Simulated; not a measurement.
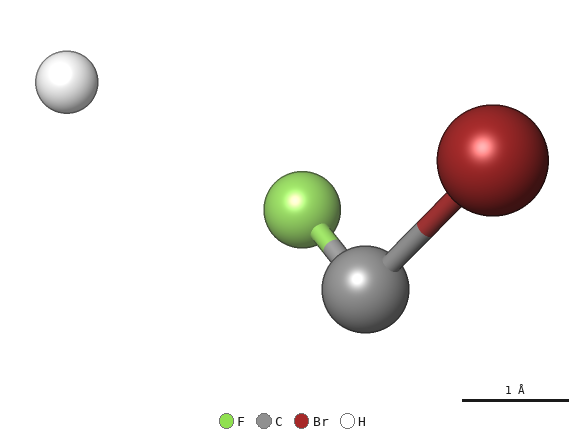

Source: calculation with the program.

Rendered structure (ball-and-stick style). Every bond is drawn as one stick, whatever its order.

Charge −1, singlet.

Q: Count the atoms of each element.

A: CHBrF(-), 4 atoms: 1 carbon, 1 hydrogen, 1 bromine and 1 fluorine. Judged by distances it falls into 2 fragments: CBrF, H.

Q: Count the bonded pairs by element.

A: 1 C–F, 1 C–Br. Sticks follow a distance rule.

Q: Which point group does it belong to?

A: C1.

Q: How many sets of symmetry-equivalent atoms are there?

A: 4: 1 F, 1 C, 1 Br, 1 H.

The PBE0-D4/def2-TZVPD run behind this (4 atoms in its input) took 24 s of wall time on 2 threads of Arm Neoverse V2. The host was shared with other jobs. The program was a development build.
